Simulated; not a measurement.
## Molecular dynamics of WH$_{2}$Cl$_{5}$F (part 1 of 4)

WH$_{2}$Cl$_{5}$F, computed with RKS PBE/def2-SVP.

It belongs to a series of runs on one base structure; here: dynamics from the highest image of the converged band. Figures and captions count atoms from 1; the log counts them from 0 in places.

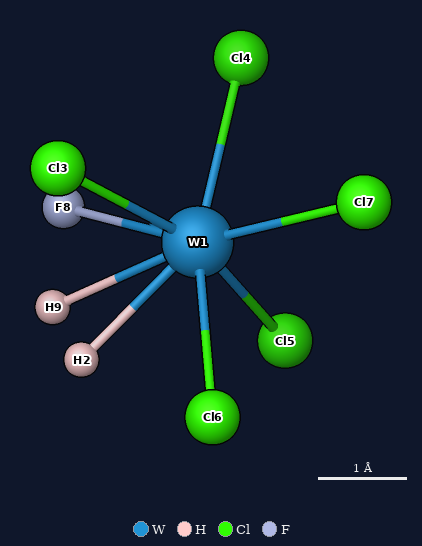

The input geometry (ball-and-stick view, seen at a tilt; atoms are numbered from 1 in the order of the input). Sticks mark near contacts.

Input file:
```yaml
crystal:
  periodic: [false, false, false]
  atoms:
    - { symbol: W, position_ang: [0.154131, 0.26475, -0.08746] }
    - { symbol: H, position_ang: [0.52799, -0.503525, 1.603075] }
    - { symbol: Cl, position_ang: [2.443331, 0.099916, -0.297191] }
    - { symbol: Cl, position_ang: [0.090813, 2.393357, -1.020958] }
    - { symbol: Cl, position_ang: [-1.953147, 0.454926, 0.822049] }
    - { symbol: Cl, position_ang: [-0.001663, -2.12947, 0.108539] }
    - { symbol: Cl, position_ang: [-0.436631, -0.338722, -2.24714] }
    - { symbol: F, position_ang: [0.670069, 1.626166, 1.506987] }
    - { symbol: H, position_ang: [0.663107, 0.380702, 1.849] }
basis:
  gaussian: { orbitals: def2-SVP }
hamiltonian:
  xc: pbe
md:
  timestep: 0.5
  n_steps: 200
  ensemble: nve
  temperature: 300.0
  initial_velocities: maxwell_boltzmann
  seed: 8805
```

Hardware: 4 threads of Arm Neoverse V2, 24 GiB of memory available, shared host.

Run as:
```bash
dft run input.yaml --threads 4 --pin off --max-ram 5120MiB --backend cpu --events-out ev --progress --plain --runs-dir out
```

Output:
```
Engine: dft, aarch64-unknown-linux-gnu
Functional definition: PBE
  parameter kappa = 0.804
  parameter beta = 0.06672455060314922
  exchange = pbe_x(kappa = kappa, mu = beta*pi^2/3)
  correlation = pbe_c(beta = beta)
1546 factors; their error is unknown
mean field evaluation 1: about -67139.2836 eV, gradient 4.9e1 eV
mean field evaluation 2: about -66864.7596 eV, gradient 3.2e2 eV
mean field evaluation 4: about -67140.4914 eV, gradient 4.4e1 eV
mean field evaluation 8: about -67144.5600 eV, gradient 5.8e-1 eV
mean field evaluation 16: about -67144.4604 eV, gradient 8.9e-4 eV
mean field -67144.46042229 eV, -2467.5134083693 hartree, gradient 6.4e-5 eV, S^2 0.000000; 1 other end points of the search recorded, 0 dependent functions left out
the calculation of the forces begins
reference -67144.46049539 eV, -2467.5134110557 hartree; 55, 55 occupied and 91, 91 virtual orbitals, 1546 factors
md step     0: t =     0.00 fs  T =   300.0 K  F+E_penalty+E_count = -67144.46042229 eV  E_kin = 0.271446 eV  conserved = -67144.18897629 eV  (49 SCF iters)
these checks for a lower state are left out or cut short: starts, cluster_reference, orbital_swaps, neighbouring_geometries, increment
1546 factors; their error is unknown
mean field evaluation 32: about -67144.4598 eV, gradient 2.3e-5 eV
mean field -67144.45983943 eV, -2467.5133869495 hartree, gradient 2.3e-5 eV, S^2 0.000000; 0 other end points of the search recorded, 0 dependent functions left out
the calculation of the forces begins
reference -67144.45991252 eV, -2467.5133896355 hartree; 55, 55 occupied and 91, 91 virtual orbitals, 1546 factors
md step     1: t =     0.50 fs  T =   299.4 K  F+E_penalty+E_count = -67144.45983943 eV  E_kin = 0.270860 eV  conserved = -67144.18897992 eV  (35 SCF iters)
[... from here on the SCF iterations and repeated set-up lines of each step are left out, up to the last step ...]
md step     2: t =     1.00 fs  T =   297.1 K  F+E_penalty+E_count = -67144.45784203 eV  E_kin = 0.268862 eV  conserved = -67144.18897958 eV  (35 SCF iters)
md step     3: t =     1.50 fs  T =   293.4 K  F+E_penalty+E_count = -67144.45444996 eV  E_kin = 0.265475 eV  conserved = -67144.18897456 eV  (35 SCF iters)
md step     4: t =     2.00 fs  T =   288.2 K  F+E_penalty+E_count = -67144.44975096 eV  E_kin = 0.260784 eV  conserved = -67144.18896658 eV  (35 SCF iters)
md step     5: t =     2.50 fs  T =   281.8 K  F+E_penalty+E_count = -67144.44389580 eV  E_kin = 0.254942 eV  conserved = -67144.18895376 eV  (35 SCF iters)
md step     6: t =     3.00 fs  T =   274.3 K  F+E_penalty+E_count = -67144.43710006 eV  E_kin = 0.248163 eV  conserved = -67144.18893754 eV  (36 SCF iters)
md step     7: t =     3.50 fs  T =   266.0 K  F+E_penalty+E_count = -67144.42962928 eV  E_kin = 0.240710 eV  conserved = -67144.18891909 eV  (35 SCF iters)
md step     8: t =     4.00 fs  T =   257.4 K  F+E_penalty+E_count = -67144.42178292 eV  E_kin = 0.232883 eV  conserved = -67144.18889955 eV  (35 SCF iters)
md step     9: t =     4.50 fs  T =   248.7 K  F+E_penalty+E_count = -67144.41387555 eV  E_kin = 0.224995 eV  conserved = -67144.18888024 eV  (36 SCF iters)
md step    10: t =     5.00 fs  T =   240.2 K  F+E_penalty+E_count = -67144.40621698 eV  E_kin = 0.217355 eV  conserved = -67144.18886237 eV  (36 SCF iters)
md step    11: t =     5.50 fs  T =   232.4 K  F+E_penalty+E_count = -67144.39909378 eV  E_kin = 0.210247 eV  conserved = -67144.18884695 eV  (36 SCF iters)
md step    12: t =     6.00 fs  T =   225.4 K  F+E_penalty+E_count = -67144.39275334 eV  E_kin = 0.203918 eV  conserved = -67144.18883486 eV  (36 SCF iters)
md step    13: t =     6.50 fs  T =   219.5 K  F+E_penalty+E_count = -67144.38739118 eV  E_kin = 0.198565 eV  conserved = -67144.18882658 eV  (36 SCF iters)
md step    14: t =     7.00 fs  T =   214.8 K  F+E_penalty+E_count = -67144.38314269 eV  E_kin = 0.194321 eV  conserved = -67144.18882217 eV  (36 SCF iters)
md step    15: t =     7.50 fs  T =   211.4 K  F+E_penalty+E_count = -67144.38008059 eV  E_kin = 0.191259 eV  conserved = -67144.18882205 eV  (36 SCF iters)
md step    16: t =     8.00 fs  T =   209.3 K  F+E_penalty+E_count = -67144.37821482 eV  E_kin = 0.189389 eV  conserved = -67144.18882570 eV  (35 SCF iters)
md step    17: t =     8.50 fs  T =   208.5 K  F+E_penalty+E_count = -67144.37749892 eV  E_kin = 0.188667 eV  conserved = -67144.18883225 eV  (36 SCF iters)
md step    18: t =     9.00 fs  T =   208.9 K  F+E_penalty+E_count = -67144.37783968 eV  E_kin = 0.188999 eV  conserved = -67144.18884115 eV  (36 SCF iters)
md step    19: t =     9.50 fs  T =   210.3 K  F+E_penalty+E_count = -67144.37910724 eV  E_kin = 0.190256 eV  conserved = -67144.18885084 eV  (36 SCF iters)
md step    20: t =    10.00 fs  T =   212.5 K  F+E_penalty+E_count = -67144.38115116 eV  E_kin = 0.192289 eV  conserved = -67144.18886202 eV  (36 SCF iters)
md step    21: t =    10.50 fs  T =   215.4 K  F+E_penalty+E_count = -67144.38380858 eV  E_kin = 0.194935 eV  conserved = -67144.18887313 eV  (35 SCF iters)
md step    22: t =    11.00 fs  T =   218.9 K  F+E_penalty+E_count = -67144.38691882 eV  E_kin = 0.198035 eV  conserved = -67144.18888352 eV  (35 SCF iters)
md step    23: t =    11.50 fs  T =   222.6 K  F+E_penalty+E_count = -67144.39033253 eV  E_kin = 0.201440 eV  conserved = -67144.18889260 eV  (35 SCF iters)
md step    24: t =    12.00 fs  T =   226.6 K  F+E_penalty+E_count = -67144.39391887 eV  E_kin = 0.205019 eV  conserved = -67144.18889984 eV  (35 SCF iters)
md step    25: t =    12.50 fs  T =   230.6 K  F+E_penalty+E_count = -67144.39757006 eV  E_kin = 0.208665 eV  conserved = -67144.18890555 eV  (35 SCF iters)
md step    26: t =    13.00 fs  T =   234.6 K  F+E_penalty+E_count = -67144.40120029 eV  E_kin = 0.212290 eV  conserved = -67144.18890998 eV  (34 SCF iters)
md step    27: t =    13.50 fs  T =   238.5 K  F+E_penalty+E_count = -67144.40474144 eV  E_kin = 0.215828 eV  conserved = -67144.18891348 eV  (63 SCF iters)
md step    28: t =    14.00 fs  T =   242.3 K  F+E_penalty+E_count = -67144.40813480 eV  E_kin = 0.219218 eV  conserved = -67144.18891671 eV  (34 SCF iters)
md step    29: t =    14.50 fs  T =   245.8 K  F+E_penalty+E_count = -67144.41132033 eV  E_kin = 0.222400 eV  conserved = -67144.18892040 eV  (34 SCF iters)
md step    30: t =    15.00 fs  T =   249.0 K  F+E_penalty+E_count = -67144.41422640 eV  E_kin = 0.225302 eV  conserved = -67144.18892473 eV  (34 SCF iters)
md step    31: t =    15.50 fs  T =   251.8 K  F+E_penalty+E_count = -67144.41676572 eV  E_kin = 0.227836 eV  conserved = -67144.18892996 eV  (34 SCF iters)
md step    32: t =    16.00 fs  T =   254.1 K  F+E_penalty+E_count = -67144.41883807 eV  E_kin = 0.229903 eV  conserved = -67144.18893515 eV  (35 SCF iters)
md step    33: t =    16.50 fs  T =   255.7 K  F+E_penalty+E_count = -67144.42034574 eV  E_kin = 0.231407 eV  conserved = -67144.18893845 eV  (35 SCF iters)
md step    34: t =    17.00 fs  T =   256.7 K  F+E_penalty+E_count = -67144.42121934 eV  E_kin = 0.232281 eV  conserved = -67144.18893809 eV  (35 SCF iters)
md step    35: t =    17.50 fs  T =   257.0 K  F+E_penalty+E_count = -67144.42144779 eV  E_kin = 0.232515 eV  conserved = -67144.18893230 eV  (35 SCF iters)
md step    36: t =    18.00 fs  T =   256.6 K  F+E_penalty+E_count = -67144.42110658 eV  E_kin = 0.232187 eV  conserved = -67144.18891991 eV  (35 SCF iters)
md step    37: t =    18.50 fs  T =   255.8 K  F+E_penalty+E_count = -67144.42037551 eV  E_kin = 0.231475 eV  conserved = -67144.18890099 eV  (35 SCF iters)
md step    38: t =    19.00 fs  T =   254.9 K  F+E_penalty+E_count = -67144.41953815 eV  E_kin = 0.230661 eV  conserved = -67144.18887695 eV  (35 SCF iters)
md step    39: t =    19.50 fs  T =   254.3 K  F+E_penalty+E_count = -67144.41895888 eV  E_kin = 0.230108 eV  conserved = -67144.18885083 eV  (35 SCF iters)
md step    40: t =    20.00 fs  T =   254.4 K  F+E_penalty+E_count = -67144.41903529 eV  E_kin = 0.230208 eV  conserved = -67144.18882705 eV  (34 SCF iters)
md step    41: t =    20.50 fs  T =   255.6 K  F+E_penalty+E_count = -67144.42012840 eV  E_kin = 0.231317 eV  conserved = -67144.18881129 eV  (34 SCF iters)
md step    42: t =    21.00 fs  T =   258.2 K  F+E_penalty+E_count = -67144.42247673 eV  E_kin = 0.233667 eV  conserved = -67144.18880925 eV  (35 SCF iters)
md step    43: t =    21.50 fs  T =   262.2 K  F+E_penalty+E_count = -67144.42610999 eV  E_kin = 0.237284 eV  conserved = -67144.18882565 eV  (35 SCF iters)
md step    44: t =    22.00 fs  T =   267.4 K  F+E_penalty+E_count = -67144.43078417 eV  E_kin = 0.241922 eV  conserved = -67144.18886194 eV  (35 SCF iters)
md step    45: t =    22.50 fs  T =   273.0 K  F+E_penalty+E_count = -67144.43597100 eV  E_kin = 0.247057 eV  conserved = -67144.18891366 eV  (35 SCF iters)
md step    46: t =    23.00 fs  T =   278.5 K  F+E_penalty+E_count = -67144.44093623 eV  E_kin = 0.251968 eV  conserved = -67144.18896837 eV  (35 SCF iters)
md step    47: t =    23.50 fs  T =   282.8 K  F+E_penalty+E_count = -67144.44493077 eV  E_kin = 0.255923 eV  conserved = -67144.18900761 eV  (35 SCF iters)
md step    48: t =    24.00 fs  T =   285.6 K  F+E_penalty+E_count = -67144.44747200 eV  E_kin = 0.258460 eV  conserved = -67144.18901173 eV  (34 SCF iters)
md step    49: t =    24.50 fs  T =   287.0 K  F+E_penalty+E_count = -67144.44862651 eV  E_kin = 0.259655 eV  conserved = -67144.18897107 eV  (34 SCF iters)
md step    50: t =    25.00 fs  T =   287.6 K  F+E_penalty+E_count = -67144.44913052 eV  E_kin = 0.260233 eV  conserved = -67144.18889713 eV  (34 SCF iters)
md step    51: t =    25.50 fs  T =   288.9 K  F+E_penalty+E_count = -67144.45019009 eV  E_kin = 0.261366 eV  conserved = -67144.18882400 eV  (34 SCF iters)
md step    52: t =    26.00 fs  T =   291.9 K  F+E_penalty+E_count = -67144.45295396 eV  E_kin = 0.264161 eV  conserved = -67144.18879316 eV  (34 SCF iters)
md step    53: t =    26.50 fs  T =   297.4 K  F+E_penalty+E_count = -67144.45789913 eV  E_kin = 0.269072 eV  conserved = -67144.18882667 eV  (34 SCF iters)
md step    54: t =    27.00 fs  T =   304.6 K  F+E_penalty+E_count = -67144.46451864 eV  E_kin = 0.275609 eV  conserved = -67144.18890931 eV  (34 SCF iters)
md step    55: t =    27.50 fs  T =   312.3 K  F+E_penalty+E_count = -67144.47155808 eV  E_kin = 0.282560 eV  conserved = -67144.18899837 eV  (34 SCF iters)
md step    56: t =    28.00 fs  T =   319.0 K  F+E_penalty+E_count = -67144.47767173 eV  E_kin = 0.288623 eV  conserved = -67144.18904836 eV  (33 SCF iters)
md step    57: t =    28.50 fs  T =   323.9 K  F+E_penalty+E_count = -67144.48210676 eV  E_kin = 0.293069 eV  conserved = -67144.18903820 eV  (34 SCF iters)
md step    58: t =    29.00 fs  T =   327.2 K  F+E_penalty+E_count = -67144.48503766 eV  E_kin = 0.296061 eV  conserved = -67144.18897637 eV  (34 SCF iters)
md step    59: t =    29.50 fs  T =   330.0 K  F+E_penalty+E_count = -67144.48744575 eV  E_kin = 0.298554 eV  conserved = -67144.18889173 eV  (36 SCF iters)
md step    60: t =    30.00 fs  T =   333.6 K  F+E_penalty+E_count = -67144.49067400 eV  E_kin = 0.301855 eV  conserved = -67144.18881873 eV  (34 SCF iters)
md step    61: t =    30.50 fs  T =   339.4 K  F+E_penalty+E_count = -67144.49588311 eV  E_kin = 0.307098 eV  conserved = -67144.18878508 eV  (34 SCF iters)
md step    62: t =    31.00 fs  T =   347.9 K  F+E_penalty+E_count = -67144.50360373 eV  E_kin = 0.314798 eV  conserved = -67144.18880612 eV  (35 SCF iters)
md step    63: t =    31.50 fs  T =   358.8 K  F+E_penalty+E_count = -67144.51349868 eV  E_kin = 0.324619 eV  conserved = -67144.18887942 eV  (34 SCF iters)
md step    64: t =    32.00 fs  T =   370.7 K  F+E_penalty+E_count = -67144.52440207 eV  E_kin = 0.335417 eV  conserved = -67144.18898472 eV  (63 SCF iters)
md step    65: t =    32.50 fs  T =   381.9 K  F+E_penalty+E_count = -67144.53464865 eV  E_kin = 0.345563 eV  conserved = -67144.18908560 eV  (36 SCF iters)
md step    66: t =    33.00 fs  T =   390.7 K  F+E_penalty+E_count = -67144.54265395 eV  E_kin = 0.353516 eV  conserved = -67144.18913833 eV  (35 SCF iters)
md step    67: t =    33.50 fs  T =   396.2 K  F+E_penalty+E_count = -67144.54759250 eV  E_kin = 0.358482 eV  conserved = -67144.18911088 eV  (35 SCF iters)
md step    68: t =    34.00 fs  T =   398.8 K  F+E_penalty+E_count = -67144.54987811 eV  E_kin = 0.360872 eV  conserved = -67144.18900603 eV  (35 SCF iters)
md step    69: t =    34.50 fs  T =   400.3 K  F+E_penalty+E_count = -67144.55109850 eV  E_kin = 0.362226 eV  conserved = -67144.18887237 eV  (36 SCF iters)
md step    70: t =    35.00 fs  T =   402.8 K  F+E_penalty+E_count = -67144.55326219 eV  E_kin = 0.364478 eV  conserved = -67144.18878459 eV  (34 SCF iters)
md step    71: t =    35.50 fs  T =   407.7 K  F+E_penalty+E_count = -67144.55768224 eV  E_kin = 0.368888 eV  conserved = -67144.18879448 eV  (34 SCF iters)
md step    72: t =    36.00 fs  T =   414.8 K  F+E_penalty+E_count = -67144.56421380 eV  E_kin = 0.375322 eV  conserved = -67144.18889204 eV  (35 SCF iters)
md step    73: t =    36.50 fs  T =   422.6 K  F+E_penalty+E_count = -67144.57140401 eV  E_kin = 0.382391 eV  conserved = -67144.18901322 eV  (35 SCF iters)
md step    74: t =    37.00 fs  T =   429.2 K  F+E_penalty+E_count = -67144.57744244 eV  E_kin = 0.388355 eV  conserved = -67144.18908743 eV  (36 SCF iters)
md step    75: t =    37.50 fs  T =   433.4 K  F+E_penalty+E_count = -67144.58122818 eV  E_kin = 0.392148 eV  conserved = -67144.18908024 eV  (35 SCF iters)
md step    76: t =    38.00 fs  T =   435.3 K  F+E_penalty+E_count = -67144.58290444 eV  E_kin = 0.393900 eV  conserved = -67144.18900439 eV  (36 SCF iters)
md step    77: t =    38.50 fs  T =   436.3 K  F+E_penalty+E_count = -67144.58367910 eV  E_kin = 0.394777 eV  conserved = -67144.18890244 eV  (35 SCF iters)
md step    78: t =    39.00 fs  T =   438.0 K  F+E_penalty+E_count = -67144.58517557 eV  E_kin = 0.396355 eV  conserved = -67144.18882095 eV  (34 SCF iters)
md step    79: t =    39.50 fs  T =   442.0 K  F+E_penalty+E_count = -67144.58869201 eV  E_kin = 0.399897 eV  conserved = -67144.18879465 eV  (35 SCF iters)
md step    80: t =    40.00 fs  T =   448.5 K  F+E_penalty+E_count = -67144.59464705 eV  E_kin = 0.405810 eV  conserved = -67144.18883690 eV  (34 SCF iters)
md step    81: t =    40.50 fs  T =   456.9 K  F+E_penalty+E_count = -67144.60236490 eV  E_kin = 0.413427 eV  conserved = -67144.18893741 eV  (34 SCF iters)
md step    82: t =    41.00 fs  T =   465.5 K  F+E_penalty+E_count = -67144.61024919 eV  E_kin = 0.421187 eV  conserved = -67144.18906224 eV  (34 SCF iters)
md step    83: t =    41.50 fs  T =   472.1 K  F+E_penalty+E_count = -67144.61633091 eV  E_kin = 0.427170 eV  conserved = -67144.18916085 eV  (34 SCF iters)
md step    84: t =    42.00 fs  T =   475.1 K  F+E_penalty+E_count = -67144.61906991 eV  E_kin = 0.429887 eV  conserved = -67144.18918285 eV  (34 SCF iters)
md step    85: t =    42.50 fs  T =   474.2 K  F+E_penalty+E_count = -67144.61813141 eV  E_kin = 0.429027 eV  conserved = -67144.18910490 eV  (34 SCF iters)
md step    86: t =    43.00 fs  T =   470.5 K  F+E_penalty+E_count = -67144.61471628 eV  E_kin = 0.425760 eV  conserved = -67144.18895643 eV  (35 SCF iters)
md step    87: t =    43.50 fs  T =   466.7 K  F+E_penalty+E_count = -67144.61108925 eV  E_kin = 0.422274 eV  conserved = -67144.18881537 eV  (33 SCF iters)
md step    88: t =    44.00 fs  T =   464.9 K  F+E_penalty+E_count = -67144.60939363 eV  E_kin = 0.420631 eV  conserved = -67144.18876233 eV  (34 SCF iters)
md step    89: t =    44.50 fs  T =   466.0 K  F+E_penalty+E_count = -67144.61044058 eV  E_kin = 0.421618 eV  conserved = -67144.18882292 eV  (33 SCF iters)
md step    90: t =    45.00 fs  T =   469.0 K  F+E_penalty+E_count = -67144.61332773 eV  E_kin = 0.424380 eV  conserved = -67144.18894811 eV  (33 SCF iters)
md step    91: t =    45.50 fs  T =   472.0 K  F+E_penalty+E_count = -67144.61616214 eV  E_kin = 0.427108 eV  conserved = -67144.18905426 eV  (34 SCF iters)
md step    92: t =    46.00 fs  T =   473.3 K  F+E_penalty+E_count = -67144.61731222 eV  E_kin = 0.428230 eV  conserved = -67144.18908259 eV  (35 SCF iters)
md step    93: t =    46.50 fs  T =   472.2 K  F+E_penalty+E_count = -67144.61631791 eV  E_kin = 0.427290 eV  conserved = -67144.18902775 eV  (34 SCF iters)
md step    94: t =    47.00 fs  T =   469.8 K  F+E_penalty+E_count = -67144.61400416 eV  E_kin = 0.425078 eV  conserved = -67144.18892664 eV  (34 SCF iters)
md step    95: t =    47.50 fs  T =   467.6 K  F+E_penalty+E_count = -67144.61192988 eV  E_kin = 0.423099 eV  conserved = -67144.18883083 eV  (34 SCF iters)
md step    96: t =    48.00 fs  T =   467.3 K  F+E_penalty+E_count = -67144.61158759 eV  E_kin = 0.422805 eV  conserved = -67144.18878267 eV  (35 SCF iters)
md step    97: t =    48.50 fs  T =   469.6 K  F+E_penalty+E_count = -67144.61372856 eV  E_kin = 0.424925 eV  conserved = -67144.18880322 eV  (36 SCF iters)
md step    98: t =    49.00 fs  T =   474.3 K  F+E_penalty+E_count = -67144.61802253 eV  E_kin = 0.429134 eV  conserved = -67144.18888836 eV  (36 SCF iters)
md step    99: t =    49.50 fs  T =   479.8 K  F+E_penalty+E_count = -67144.62312820 eV  E_kin = 0.434120 eV  conserved = -67144.18900868 eV  (35 SCF iters)
md step   100: t =    50.00 fs  T =   484.1 K  F+E_penalty+E_count = -67144.62717076 eV  E_kin = 0.438056 eV  conserved = -67144.18911489 eV  (35 SCF iters)
md step   101: t =    50.50 fs  T =   485.6 K  F+E_penalty+E_count = -67144.62852810 eV  E_kin = 0.439376 eV  conserved = -67144.18915259 eV  (63 SCF iters)
md step   102: t =    51.00 fs  T =   483.6 K  F+E_penalty+E_count = -67144.62667369 eV  E_kin = 0.437585 eV  conserved = -67144.18908870 eV  (35 SCF iters)
md step   103: t =    51.50 fs  T =   479.3 K  F+E_penalty+E_count = -67144.62265248 eV  E_kin = 0.433711 eV  conserved = -67144.18894194 eV  (34 SCF iters)
md step   104: t =    52.00 fs  T =   475.2 K  F+E_penalty+E_count = -67144.61875946 eV  E_kin = 0.429973 eV  conserved = -67144.18878695 eV  (34 SCF iters)
md step   105: t =    52.50 fs  T =   473.8 K  F+E_penalty+E_count = -67144.61738386 eV  E_kin = 0.428669 eV  conserved = -67144.18871443 eV  (35 SCF iters)
```

Run time: the PBE/def2-SVP dynamics run behind this (9 atoms in its input) needed 7.2 min of wall time on 4 threads of Arm Neoverse V2. The machine was shared with other jobs. The program was a development build.
